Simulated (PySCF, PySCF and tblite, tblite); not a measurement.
# C4H9BClN: a path driven as rotation about a bond, and NMR exchange, part 2 of 2

PySCF and tblite. Atoms count from 0.

## 7. Shieldings, saddle of leg 1: BHandHLYP/pcSseg-1

The job: settings as JSON, then the geometry in Å.

```
{"job": {"kind": "nmr", "xc": "BHandHLYP", "basis": "pcSseg-1", "pop": false}, "charge": 0, "multiplicity": 1}
C      2.704522     0.217833    -0.370559
C      1.650310    -0.517137    -0.691103
B      0.194687     0.021450    -0.946651
Cl    -0.184133     0.610560    -2.550656
N     -0.788557     0.022365     0.028608
C     -2.149565     0.481125    -0.154671
C     -0.553456    -0.442844     1.379227
H      2.627721     1.283948    -0.228242
H      3.688473    -0.203891    -0.235672
H      1.804027    -1.584308    -0.826176
H     -2.851311    -0.332375     0.049056
H     -2.365234     1.304599     0.531633
H     -2.289972     0.823850    -1.176092
H     -0.743613     0.361929     2.094595
H     -1.221365    -1.276325     1.614021
H      0.477466    -0.770778     1.482682
```

The log of the run:

```text
coarse grid: 13696 points
cycle   1  E = -697.4422000314  dE =  9.578e-01  |g| = 3.284e-01  |ddm| = 3.346e+00
cycle   2  E = -697.4678212468  dE = -2.562e-02  |g| = 1.842e-01  |ddm| = 4.897e-01
cycle   3  E = -697.4754879229  dE = -7.667e-03  |g| = 4.327e-02  |ddm| = 1.873e-01
cycle   4  E = -697.4758715963  dE = -3.837e-04  |g| = 1.626e-02  |ddm| = 3.913e-02
cycle   5  E = -697.4759248724  dE = -5.328e-05  |g| = 4.428e-03  |ddm| = 1.390e-02
cycle   6  E = -697.4759289792  dE = -4.107e-06  |g| = 8.543e-04  |ddm| = 3.723e-03
final grid: 127128 points
cycle   7  E = -697.5069482213  dE = -1.953e-05  |g| = 3.413e-03  |ddm| = 1.401e-02
cycle   8  E = -697.5069492014  dE = -9.801e-07  |g| = 2.815e-03  |ddm| = 4.814e-03
cycle   9  E = -697.5069511301  dE = -1.929e-06  |g| = 2.745e-04  |ddm| = 2.179e-03
cycle  10  E = -697.5069511419  dE = -1.174e-08  |g| = 1.562e-04  |ddm| = 2.738e-04
cycle  11  E = -697.5069511469  dE = -5.068e-09  |g| = 1.232e-05  |ddm| = 1.055e-04
cycle  12  E = -697.5069511470  dE = -4.547e-11  |g| = 3.646e-06  |ddm| = 1.677e-05
converged SCF energy = -697.5069511470

GIAO shielding tensors (ppm)
atom      isotropic    diamagn.    paramagn.     s11        s22        s33       span
  0 C       53.420     253.834    -200.414    -73.966     64.509    169.718    243.684
  1 C       38.299     260.671    -222.372    -93.812     39.436    169.273    263.085
  2 B       66.614     193.557    -126.943     35.683     67.896     96.263     60.580
  3 Cl     851.539    1149.929    -298.390    668.182    917.002    969.432    301.251
  4 N      152.416     325.825    -173.409     40.156    196.676    220.416    180.260
  5 C      146.722     242.790     -96.068    126.322    131.710    182.133     55.812
  6 C      144.480     245.877    -101.398    125.521    126.398    181.520     55.999
  7 H       26.407      32.389      -5.982     22.299     25.658     31.263      8.964
  8 H       26.074      28.785      -2.712     22.874     25.470     29.877      7.003
  9 H       25.485      31.618      -6.133     22.914     26.040     27.502      4.588
 10 H       29.422      28.630       0.792     25.409     26.849     36.009     10.600
 11 H       29.403      29.037       0.367     25.476     26.860     35.875     10.399
 12 H       27.620      29.605      -1.986     21.375     30.681     30.803      9.428
 13 H       29.291      30.767      -1.476     25.571     26.724     35.579     10.007
 14 H       29.348      30.333      -0.985     25.492     26.765     35.786     10.294
 15 H       28.152      31.977      -3.825     22.572     29.802     32.082      9.510
```

Wall time 15 s (1 thread of Arm Neoverse V2, shared host); peak memory 0.8 GiB.

This run: HOMO -8.50 eV, LUMO 1.26 eV; dipole 2.81 D.

## 8. Shieldings, end: BHandHLYP/pcSseg-1

The job: settings as JSON, then the geometry in Å.

```
{"job": {"kind": "nmr", "xc": "BHandHLYP", "basis": "pcSseg-1", "pop": false}, "charge": 0, "multiplicity": 1}
C      2.549054     0.073187     0.064805
C      1.657917    -0.485010    -0.744576
B      0.155736    -0.066764    -0.900614
Cl    -0.377862     0.276980    -2.536215
N     -0.755013     0.036344     0.139544
C     -2.133056     0.457866    -0.006008
C     -0.440985    -0.281761     1.516199
H      2.283926     0.873472     0.737647
H      3.585659    -0.226176     0.079661
H      2.016400    -1.255597    -1.420276
H     -2.807931    -0.338119     0.320927
H     -2.320324     1.343602     0.607302
H     -2.342803     0.695198    -1.045110
H     -0.504449     0.614973     2.139255
H     -1.154623    -1.015810     1.900390
H      0.561686    -0.692935     1.585190
```

The log of the run:

```text
coarse grid: 13696 points
cycle   1  E = -697.4442022358  dE =  9.587e-01  |g| = 3.256e-01  |ddm| = 3.338e+00
cycle   2  E = -697.4696821390  dE = -2.548e-02  |g| = 1.819e-01  |ddm| = 4.819e-01
cycle   3  E = -697.4771526176  dE = -7.470e-03  |g| = 4.429e-02  |ddm| = 1.868e-01
cycle   4  E = -697.4775540308  dE = -4.014e-04  |g| = 1.706e-02  |ddm| = 4.000e-02
cycle   5  E = -697.4776150163  dE = -6.099e-05  |g| = 4.286e-03  |ddm| = 1.465e-02
cycle   6  E = -697.4776192189  dE = -4.203e-06  |g| = 9.258e-04  |ddm| = 3.982e-03
final grid: 127128 points
cycle   7  E = -697.5088006775  dE = -2.230e-05  |g| = 3.652e-03  |ddm| = 1.608e-02
cycle   8  E = -697.5088018135  dE = -1.136e-06  |g| = 3.017e-03  |ddm| = 5.149e-03
cycle   9  E = -697.5088040532  dE = -2.240e-06  |g| = 3.050e-04  |ddm| = 2.361e-03
cycle  10  E = -697.5088040693  dE = -1.617e-08  |g| = 1.721e-04  |ddm| = 3.312e-04
cycle  11  E = -697.5088040763  dE = -6.983e-09  |g| = 1.427e-05  |ddm| = 1.405e-04
cycle  12  E = -697.5088040764  dE = -7.731e-11  |g| = 4.835e-06  |ddm| = 2.588e-05
converged SCF energy = -697.5088040764

GIAO shielding tensors (ppm)
atom      isotropic    diamagn.    paramagn.     s11        s22        s33       span
  0 C       49.454     255.147    -205.693    -76.674     58.085    166.950    243.624
  1 C       38.753     259.786    -221.033    -89.624     39.537    166.347    255.971
  2 B       67.314     193.280    -125.966     38.100     69.607     94.234     56.134
  3 Cl     864.054    1150.139    -286.085    681.531    917.640    992.990    311.460
  4 N      155.177     325.762    -170.585     48.246    195.338    221.948    173.702
  5 C      146.212     242.857     -96.645    125.765    131.137    181.733     55.967
  6 C      144.970     245.753    -100.783    125.532    127.431    181.947     56.414
  7 H       26.271      33.597      -7.326     22.130     25.711     30.970      8.840
  8 H       25.843      28.863      -3.021     22.849     25.300     29.379      6.530
  9 H       25.581      30.792      -5.211     23.134     24.692     28.916      5.782
 10 H       29.410      28.778       0.632     25.550     26.771     35.908     10.358
 11 H       29.354      28.991       0.363     25.323     26.881     35.857     10.534
 12 H       27.559      29.697      -2.138     21.123     30.687     30.869      9.746
 13 H       29.169      30.775      -1.606     25.517     26.529     35.461      9.944
 14 H       29.372      30.273      -0.901     25.334     26.969     35.812     10.477
 15 H       27.784      32.203      -4.419     22.257     29.233     31.862      9.605
```

It took 16 s on 1 thread of Arm Neoverse V2, shared host; peak memory 0.8 GiB.

In short: HOMO -8.39 eV, LUMO 0.63 eV; dipole 2.80 D.

## 9. Kinetics and line shapes

The job: settings as JSON, then the geometry in Å.

```
{"job": {"smiles": "C=CB(Cl)N(C)C", "charge": 0, "mult": 1, "motion": "rotation", "what": "aryl or vinyl borane", "atoms": [2, 1], "drives": [{"terms": [["t", [3, 2, 1, 0], 0.25], ["t", [3, 2, 1, 9], 0.25], ["t", [4, 2, 1, 0], 0.25], ["t", [4, 2, 1, 9], 0.25]], "by": 180, "n": 12}], "study": "path", "level": {"kind": "nmr", "xc": "BHandHLYP", "basis": "pcSseg-1"}, "fields": [60, 400, 700], "first": 0, "seed": 487, "kind": "path"}, "charge": 0, "multiplicity": 1}
C      2.841436     0.038109    -0.846324
C      1.789834    -0.095228    -0.043876
B      0.339314     0.347207    -0.419695
Cl     0.146469     1.288960    -1.885638
N     -0.798683     0.052718     0.323931
C     -2.136768     0.490975    -0.017590
C     -0.811884    -0.739546     1.534420
H      2.745267     0.463398    -1.832501
H      3.834581    -0.270391    -0.559425
H      1.973857    -0.531388     0.931766
H     -2.786137    -0.373633    -0.181788
H     -2.555019     1.086509     0.798740
H     -2.115478     1.093786    -0.920769
H     -1.191791    -0.144657     2.370265
H     -1.466905    -1.606318     1.406872
H      0.184310    -1.091557     1.778503
```

The log of the run:

```text
stationary points (kcal/mol above the start)
  n  kind          group   xTB      DFT    lowest mode
  0  minimum      C1       0.00     0.00      27.6
  1  saddle       C1       1.01     2.88     -61.2
  2  minimum      C1       0.46     1.56      86.4

GFN2-xTB energies: T/K, barrier G, reaction G (kcal/mol), k forward, k back (1/s)
 150.00     1.07     0.68   8.77e+10   8.49e+11
 200.00     1.17     0.71   2.18e+11   1.31e+12
 250.00     1.28     0.74   3.92e+11   1.74e+12
 298.15     1.40     0.76   5.85e+11   2.12e+12
 350.00     1.53     0.78    8.1e+11   2.48e+12
 400.00     1.66     0.79   1.04e+12   2.81e+12
 500.00     1.93     0.81    1.5e+12   3.37e+12

BHandHLYP/pcSseg-1 + D3(BJ) energies: T/K, barrier G, reaction G (kcal/mol), k forward, k back (1/s)
 150.00     2.93     1.78   1.68e+08   6.56e+10
 200.00     3.04     1.81      2e+09   1.92e+11
 250.00     3.15     1.84   9.19e+09   3.74e+11
 298.15     3.26     1.86   2.51e+10   5.84e+11
 350.00     3.39     1.88   5.55e+10   8.29e+11
 400.00     3.52     1.89   9.91e+10   1.07e+12
 500.00     3.79     1.91   2.29e+11   1.56e+12
```

Barriers by level (kcal/mol; entropies in cal/(mol K)). Zero-point and thermal terms come from xTB in every row. ΔG‡ leaves symmetry out; the rate counts one path; effective ΔG‡, where given, is the barrier that would give that rate by Eyring's equation alone:

```tsv
level	ΔE‡	with zero-point	ΔH‡	ΔS‡	ΔG‡ (298 K)	ΔE of reaction	k at 298 K (1/s)	effective ΔG‡
GFN2-xTB	1.01	0.81	0.31	-3.6	1.40	0.45	5.8e+11	1.40
BHandHLYP/pcSseg-1 + D3(BJ)	2.88	2.68	2.18	-3.6	3.26	1.56	2.5e+10	3.26
```

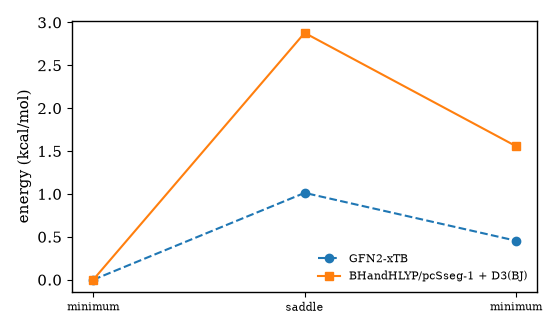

The xTB stationary points, at both levels.

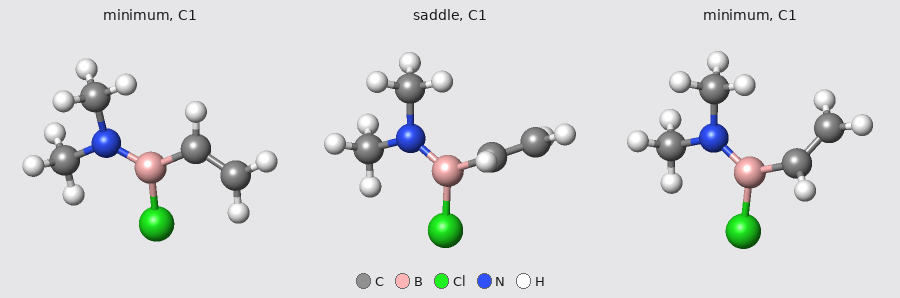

The stationary points in order.

Sites that the driver pairs across this motion, and where their lines would merge (no couplings; faster rotations or exchange between molecules can average them sooner):

```tsv
nucleus	sites: shielding (ppm)	proton frequency (MHz)	spread (Hz)	coalescence (K)	lines at 298 K
¹³C	C0: 37.4; C0 (end): 49.5	700	2126	not given	–
¹³C	C1: 47.5; C1 (end): 38.8	700	1537	not given	–
¹H	H7: 25.25; H7 (end): 26.27	700	715	not given	–
¹¹B	B2: 69.1; B2 (end): 67.3	700	409	not given	–
¹³C	C6: 146.6; C6 (end): 145.0	700	295	not given	–
¹H	H8: 25.46; H8 (end): 25.84	700	266	not given	–
¹⁵N	N4: 158.3; N4 (end): 155.2	700	221	not given	–
¹³C	C5: 145.1; C5 (end): 146.2	700	200	not given	–
```

A dash: the driver gave no coalescence for this row (it judged the minor form too scarce).

Rows that set an atom against itself at the end compare its shielding in the two forms.

## 10. What came out

This closing draws on all 2 parts.

```
                             quantity                             value
barrier (BHandHLYP/pcSseg-1 + D3(BJ))  ΔE‡ 2.9, ΔG‡(298 K) 3.3 kcal/mol
                   barrier (GFN2-xTB)                  ΔE‡ 1.0 kcal/mol
                        rate at 298 K                       2.5e+10 s⁻¹
                      end of the path       1.6 kcal/mol from the start
```

In words: The barrier is 2.9 kcal/mol at the DFT level (xTB: 1.0); with thermal terms and the count of paths the DFT value gives a rate of 2.5e+10 s⁻¹ at 298 K. An error of 1.4 kcal/mol changes that rate tenfold.
